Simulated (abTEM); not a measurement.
# SrBi₃ seen along [001] in a scanning transmission electron microscope

SrBi₃ (space group Pm3̄m, No. 221), a = 5.075 Å. Multislice simulation (abTEM) with 300 keV electrons focused to a probe of 18 mrad half-angle, through 30 Å of crystal along [001], averaged over 2 snapshots of vibrating atoms. The potential is that of free atoms plus the change by bonding from a PBE density from GPAW (a 450 eV cutoff and 5 × 5 × 5 k-points). The annular bright-field detector collects from 9 to 18 mrad. Symbols in the lower left quarter mark the atom columns.

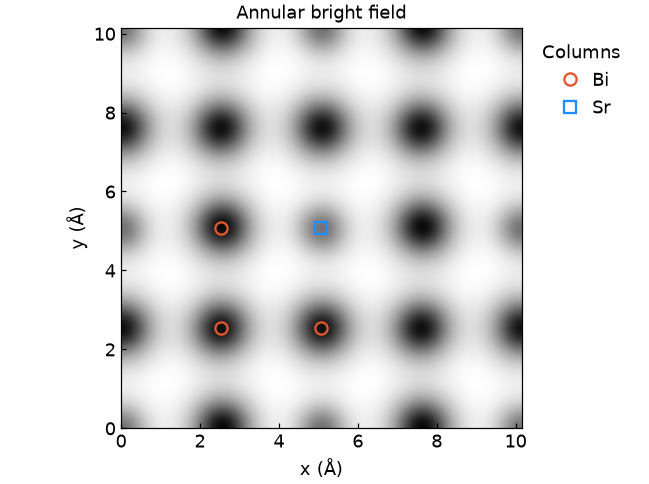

In the annular bright field atoms are dark: the Bi column lies about 36 % under the open gap and Sr about 21 %.

Cost of the run (abTEM, STEM image, SrBi3): 98 s of wall time on 1 thread of Arm Neoverse N1, shared host.
